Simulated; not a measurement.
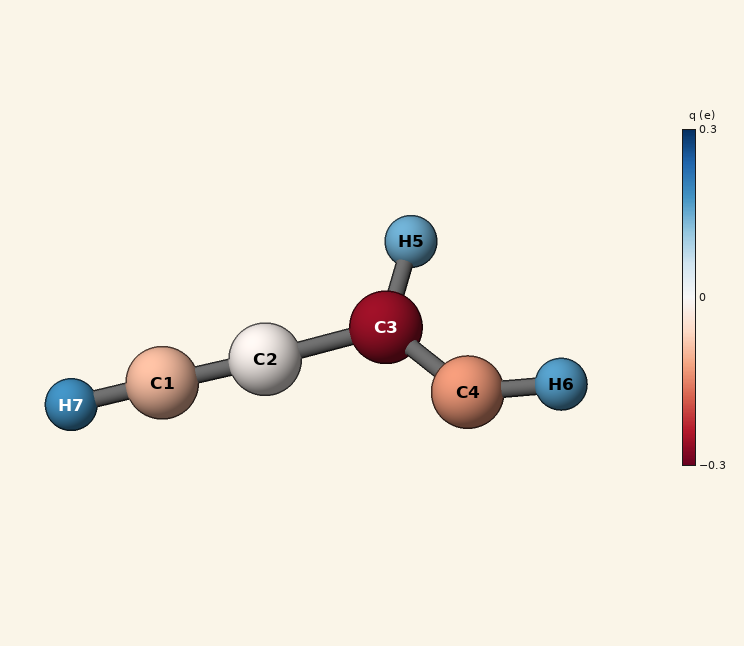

Atoms are coloured by their Mulliken charges. The species is neutral and a spin doublet. The computed structure is the end point of a PBE0-D4/def2-TZVP optimisation. No frequency run is at hand to confirm it as a minimum. Level of theory: UKS PBE0-D4/def2-TZVP.

Which atom carries the highest charge (most positive or least negative)?

H7 (0.18 e).

And the lowest?

C3 (−0.26 e).

List the Mulliken charges.

```csv
atom,value (e)
C1,−0.09
C2,−0.01
C3,−0.26
C4,−0.13
H5,0.15
H6,0.17
H7,0.18
```

Mulliken values depend strongly on the basis set and can even reverse the polarity of a bond.

Cost: a run of the PBE0-D4/def2-TZVP calculation behind this (7 atoms in its input) took 35 s (wall time) on 2 threads of Intel Xeon Platinum 8259CL. The host was shared, and the program was a development build.
